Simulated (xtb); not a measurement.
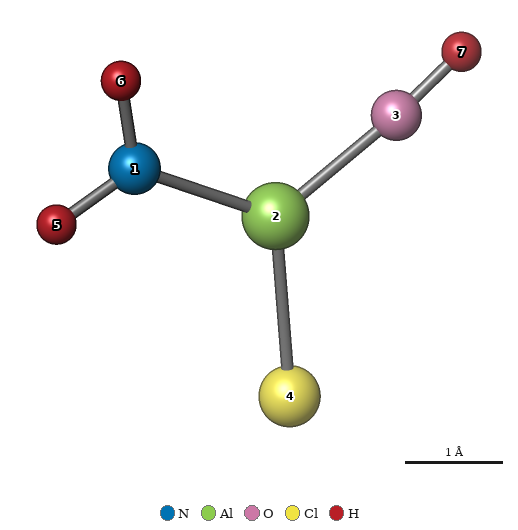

The structure (ball-and-stick view, seen at a tilt; atoms are numbered from 1 in the order of the input). Sticks mark near contacts. Bond lengths as drawn: Al–Cl 2.03 Å, Al–N 1.78 Å, Al–O 1.64 Å, H–N 1.01 Å and H–O 0.94 Å.

**AlNH3ClO: calculation of the molecule and its ions**

- system: AlNH3ClO, SMILES [NH2][Al]([OH])[Cl]
- method: GFN1-xTB (xtb 6.7.1)

The geometry was optimised with GFN2-xTB.

Input file (start.xyz):
```
7

N     -0.622069     1.166357     0.045498
Al    -0.059486    -0.491818    -0.253348
O      1.290119    -1.062750     0.485143
Cl    -1.077836    -1.711338    -1.515099
H     -1.438516     1.589075    -0.367477
H     -0.165765     1.825172     0.656490
H      2.073543    -1.314688     0.948803
```

File xtb.inp:
```
$chrg 0
$spin 0
$end
```

Command:
```bash
xtb --vipea --gfn 2 --acc 100 -I xtb.inp -- start.xyz > run.log
```

Log:
```
* xtb version 6.7.1
   ID    Z sym.   atoms
    1    7 N      1
    2   13 Al     2
    3    8 O      3
    4   17 Cl     4
    5    1 H      5-7

           -------------------------------------------------
          |                Calculation Setup                |
           -------------------------------------------------

          program call               : xtb --vipea --gfn 2 --acc 100 -I xtb.inp -- start.xyz
          coordinate file            : start.xyz
          omp threads                :                     1

           -------------------------------------------------
          |                 G F N 1 - x T B                 |
           -------------------------------------------------

      * Hamiltonian:
        H0-scaling (s, p, d)           1.850000    2.250000    2.000000
        zeta-weighting                 0.000000
      * Dispersion:
        s8                             2.400000
        a1                             0.630000
        a2                             5.000000
        s9                             0.000000
      * Repulsion:
        kExp                           1.500000
        rExp                           1.000000
      * Coulomb:
        alpha                          2.000000
        third order                    atomic
        anisotropic                    false
      * Halogen bond correction:
        rad-scale                      1.300000
        damping                        0.440000

          ...................................................
          :                      SETUP                      :
          :.................................................:
          :  # basis functions                  34          :
          :  # atomic orbitals                  32          :
          :  # shells                           16          :
          :  # electrons                        24          :
          :  # halogen bonds                     2          :
          :  max. iterations                   250          :
          :  Hamiltonian                  GFN1-xTB          :
          :  restarted?                      false          :
          :  GBSA solvation                  false          :
          :  PC potential                    false          :
          :  electronic temp.          300.0000000     K    :
          :  accuracy                  100.0000000          :
          :  -> integral cutoff          0.2000000E+02      :
          :  -> integral neglect         0.1000000E-05      :
          :  -> SCF convergence          0.1000000E-03 Eh   :
          :  -> wf. convergence          0.2000000E-02 e    :
          :  Broyden damping             0.4000000          :
          :  net charge                          0          :
          :  unpaired electrons                  0          :
          ...................................................

 iter      E             dE          RMSdq      gap      omega  full diag
   1    -15.2949668 -0.152950E+02  0.638E+00    3.95       0.0  T
   2    -15.3063702 -0.114034E-01  0.405E+00    4.62       1.0  T
   3    -15.3044561  0.191409E-02  0.651E-01    4.13       1.0  T
   4    -15.3075046 -0.304844E-02  0.882E-02    4.42       1.0  T
   5    -15.3075208 -0.162681E-04  0.210E-02    4.41       1.8  T
   6    -15.3075215 -0.655343E-06  0.241E-03    4.41      15.7  T
   7    -15.3075215 -0.101751E-07  0.521E-04    4.41      72.5  T

   *** convergence criteria satisfied after 7 iterations ***

         #    Occupation            Energy/Eh            Energy/eV
      -------------------------------------------------------------
         1        2.0000           -0.9117637             -24.8104
       ...           ...                  ...                  ...
         6        2.0000           -0.5119719             -13.9315
         7        2.0000           -0.5071313             -13.7997
         8        2.0000           -0.5070854             -13.7985
         9        2.0000           -0.4739308             -12.8963
        10        2.0000           -0.4681707             -12.7396
        11        2.0000           -0.4577863             -12.4570
        12        2.0000           -0.3973559             -10.8126 (HOMO)
        13                         -0.2351741              -6.3994 (LUMO)
        14                         -0.1052625              -2.8643
        15                         -0.1029730              -2.8020
        16                         -0.0729871              -1.9861
        17                         -0.0596028              -1.6219
       ...                                ...                  ...
        32                          1.1748590              31.9695
      -------------------------------------------------------------
                  HL-Gap            0.1621819 Eh            4.4132 eV
             Fermi-level           -0.3162650 Eh           -8.6060 eV

 SCC (total)                   0 d,  0 h,  0 min,  0.006 sec
 SCC setup                      ...        0 min,  0.000 sec (  1.407%)
 Dispersion                     ...        0 min,  0.000 sec (  0.455%)
 classical contributions        ...        0 min,  0.000 sec (  0.275%)
 integral evaluation            ...        0 min,  0.002 sec ( 27.434%)
 iterations                     ...        0 min,  0.001 sec ( 23.614%)
 molecular gradient             ...        0 min,  0.003 sec ( 44.618%)
 printout                       ...        0 min,  0.000 sec (  2.071%)

         :::::::::::::::::::::::::::::::::::::::::::::::::::::
         ::                     SUMMARY                     ::
         :::::::::::::::::::::::::::::::::::::::::::::::::::::
         :: total energy             -15.209678961049 Eh    ::
         :: gradient norm              0.023299715096 Eh/a0 ::
         :: HOMO-LUMO gap              4.413192807727 eV    ::
         ::.................................................::
         :: SCC energy               -15.307521488917 Eh    ::
         :: -> electrostatic           0.072151542958 Eh    ::
         :: repulsion energy           0.099716451370 Eh    ::
         :: dispersion energy         -0.001873923503 Eh    ::
         :: halogen bond corr.         0.000000000000 Eh    ::
         :: add. restraining           0.000000000000 Eh    ::
         :: total charge               0.000000000000 e     ::
         :::::::::::::::::::::::::::::::::::::::::::::::::::::

           -------------------------------------------------
          |        vertical delta SCC IP calculation        |
           -------------------------------------------------

 iter      E             dE          RMSdq      gap      omega  full diag
   1    -14.6929225 -0.146929E+02  0.339E+00    4.41       0.0  T
   2    -14.6104776  0.824449E-01  0.485E+00    5.48       1.0  T
   3    -14.7471576 -0.136680E+00  0.158E+00    5.56       1.0  T
   4    -14.6288148  0.118343E+00  0.409E+00    5.55       1.0  T
   5    -14.7466535 -0.117839E+00  0.159E+00    5.58       1.0  T
   6    -14.7599152 -0.132617E-01  0.930E-01    5.67       1.0  T
   7    -14.7248311  0.350841E-01  0.212E+00    5.76       1.0  T
   8    -14.7639271 -0.390961E-01  0.663E-01    5.71       1.0  T
   9    -14.7673449 -0.341778E-02  0.252E-01    5.73       1.0  T
  10    -14.7678972 -0.552322E-03  0.517E-02    5.74       1.0  T
  11    -14.7677912  0.106064E-03  0.119E-01    5.75       1.0  T
  12    -14.7679009 -0.109706E-03  0.477E-02    5.74       1.0  T
  13    -14.7679198 -0.188759E-04  0.143E-02    5.74       2.6  T
  14    -14.7679216 -0.186613E-05  0.420E-04    5.74      90.0  T
     SCC iter.                  ...        0 min,  0.002 sec
     gradient                   ...        0 min,  0.003 sec
------------------------------------------------------------------------
empirical IP shift (eV):    4.8455
delta SCC IP (eV):    9.8378
------------------------------------------------------------------------
           -------------------------------------------------
          |        vertical delta SCC EA calculation        |
           -------------------------------------------------

 iter      E             dE          RMSdq      gap      omega  full diag
   1    -15.3874550 -0.153875E+02  0.381E+00    3.27       0.0  T
   2    -15.4274143 -0.399593E-01  0.213E+00    3.04       1.0  T
   3    -15.4319763 -0.456197E-02  0.106E+00    2.75       1.0  T
   4    -15.4321753 -0.199041E-03  0.281E-01    2.73       1.0  T
   5    -15.4321968 -0.214663E-04  0.590E-02    2.75       1.0  T
   6    -15.4322015 -0.470122E-05  0.218E-02    2.76       1.7  T
   7    -15.4322017 -0.205608E-06  0.469E-03    2.76       8.1  T
   8    -15.4322018 -0.610230E-07  0.113E-03    2.76      33.4  T
     SCC iter.                  ...        0 min,  0.001 sec
     gradient                   ...        0 min,  0.003 sec
------------------------------------------------------------------------
empirical EA shift (eV):    4.8455
delta SCC EA (eV):   -1.4528
------------------------------------------------------------------------
           -------------------------------------------------
          |                Property Printout                |
           -------------------------------------------------

    * Orbital Energies and Occupations

         #    Occupation            Energy/Eh            Energy/eV
      -------------------------------------------------------------
         1        2.0000           -0.6932190             -18.8634
         2        2.0000           -0.5340074             -14.5311
         3        2.0000           -0.5122240             -13.9383
         4        2.0000           -0.3819605             -10.3937
         5        2.0000           -0.3262327              -8.8772
         6        2.0000           -0.3081144              -8.3842
         7        2.0000           -0.2991172              -8.1394
         8        2.0000           -0.2953071              -8.0357
         9        2.0000           -0.2828838              -7.6977
        10        2.0000           -0.2775848              -7.5535
        11        2.0000           -0.2482953              -6.7565
        12        2.0000           -0.1742615              -4.7419
        13        1.0000           -0.0162176              -0.4413 (HOMO)
        14                          0.0851386               2.3167 (LUMO)
        15                          0.0907361               2.4691
        16                          0.1258505               3.4246
        17                          0.1617446               4.4013
        18                          0.1786196               4.8605
        19                          0.1795816               4.8867
        20                          0.1806108               4.9147
        21                          0.1952530               5.3131
        22                          0.2315419               6.3006
        23                          0.2545946               6.9279
        24                          0.2878713               7.8334
       ...                                ...                  ...
        32                          1.4019130              38.1480
      -------------------------------------------------------------
                  HL-Gap            0.1013562 Eh            2.7580 eV
             Fermi-level           -0.0303895 Eh           -0.8269 eV

  Mulliken/CM5 charges         n(s)   n(p)   n(d)
     1N    -0.63500 -1.05932   1.432  4.203  0.000
     2Al    0.19041  0.18808   1.253  0.971  0.586
     3O    -0.64344 -0.83167   1.630  5.013  0.000
     4Cl   -0.45839 -0.40913   1.874  5.556  0.028
     5H     0.14521  0.33773   0.855  0.000  0.000
     6H     0.14525  0.33827   0.855  0.000  0.000
     7H     0.25596  0.43604   0.744  0.000  0.000

Wiberg/Mayer (AO) data.
largest (>0.10) Wiberg bond orders for each atom

 ---------------------------------------------------------------------------
     #   Z sym  total        # sym  WBO       # sym  WBO       # sym  WBO
 ---------------------------------------------------------------------------
     1   7 N    2.923 --     2 Al   0.975     5 H    0.942     6 H    0.941
     2  13 Al   3.154 --     3 O    1.084     4 Cl   0.986     1 N    0.975
     3   8 O    2.023 --     2 Al   1.084     7 H    0.894
     4  17 Cl   1.059 --     2 Al   0.986
     5   1 H    0.989 --     1 N    0.942
     6   1 H    0.991 --     1 N    0.941
     7   1 H    0.957 --     3 O    0.894
 ---------------------------------------------------------------------------

Topologies differ in total number of bonds
Writing topology from bond orders to xtbtopo.mol

 dipole moment from electron density (au)
     X       Y       Z
   0.9448   2.0452   1.5608  total (Debye):    6.966

           -------------------------------------------------
          | TOTAL ENERGY              -15.334359231679 Eh   |
          | GRADIENT NORM               0.163784354661 Eh/α |
          | HOMO-LUMO GAP               2.758043040212 eV   |
           -------------------------------------------------

------------------------------------------------------------------------
------------------------------------------------------------------------
 total:
 *  cpu-time:     0 d,  0 h,  0 min,  0.024 sec
 * ratio c/w:     0.999 speedup
 SCF:
 *  cpu-time:     0 d,  0 h,  0 min,  0.018 sec
 * ratio c/w:     0.999 speedup
```

Key numbers:

| quantity | value |
| --- | --- |
| outcome | converged |
| electrons treated | 24 |
| total energy | −15.209679 hartree |
| dispersion energy | −0.001874 hartree |
| basis functions | 34 |
| hardware | 1 thread of Intel Xeon @ 2.70GHz, 189 GiB of memory available, shared host |
| peak memory | 0.072 GiB |

Remarks:

Settings noted for this run: method = gfn2-xtb; task = vipea; x = {"accuracy": 100}; geo = {"prev": "A"}. These settings are looser than, or depart from, a standard set-up, so the numbers are not reference values for this system.
